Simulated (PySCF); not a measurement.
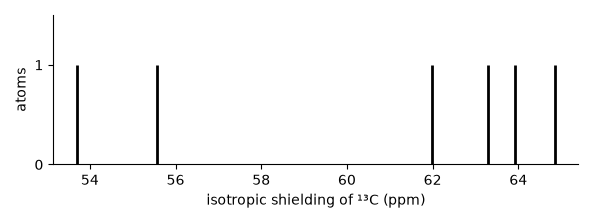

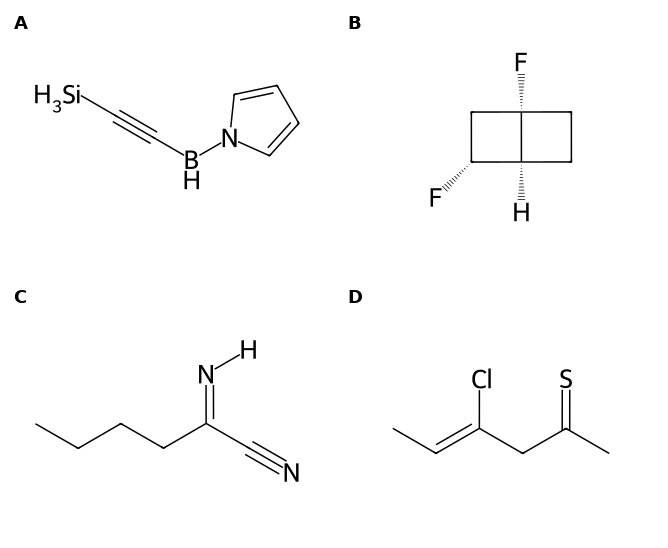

The sticks are computed shieldings of one of the molecules, for one fixed geometry (GFN2-xTB) with near-equal lines merged to their mean. Low shielding means a high chemical shift. Method: GIAO PBE0/pcSseg-1 NMR shielding, non-relativistic, gas phase (PySCF 2.14.0).

Which molecule gives this pattern?

Answer. A, `[SiH3]C#CBn1cccc1`. Its 6 C atoms give lines at 53.7, 55.6, 62.0, 63.3, 63.9, 64.8 ppm.

The geometry is semi-empirical. Around B, Si such bond lengths and angles can be off by a tenth of an ångström or more and by several degrees, and values that hang on the shape move with them.

Run times: 4 timed runs behind this (PBE0/pcSseg-1 NMR shielding) took 18 to 42 s of wall time each, on one thread of various Arm Neoverse and Intel Xeon processors. Shared hosts.
